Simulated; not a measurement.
```xyz
4

Si   -0.1100   -1.6065   -0.1671
C     0.4626    0.0695    0.6312
C    -0.4401    0.2591   -0.5970
C     0.0875    1.2778    0.1329
```

Geometry: PBE-D4/def2-TZVP.

All numbers below come from UKS PBE0-D4/def2-TZVP.

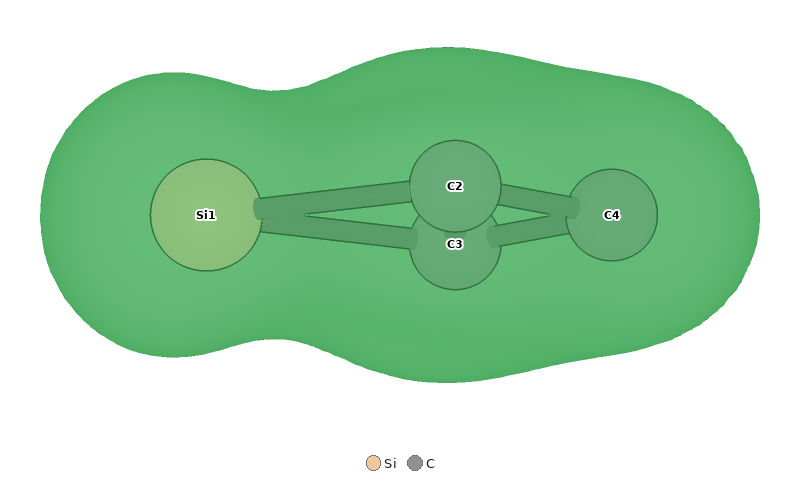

C3Si (charge +1, doublet). Isosurface of the electron density at 0.2 e/Å³ (green), seen from one side.

Question: How is the density connected at this value?

Answer: At this value the surface is in one piece. It bridges the sampled C–C (1.36 Å), C–Si (1.94 Å) and C–C (1.54 Å) contacts, where the density stays above the isovalue. On the grid the lowest density along these lines, outside the cores, is 2.2 e/Å³ (C–C, 1.36 Å), 0.63 e/Å³ (C–Si, 1.94 Å) and 1.5 e/Å³ (C–C, 1.54 Å).

Run time: the PBE0-D4/def2-TZVP single point behind this (4 atoms in its input) took 1.2 s (wall time) on 4 threads of Arm Neoverse V2. The host was shared, and the program was a development build.
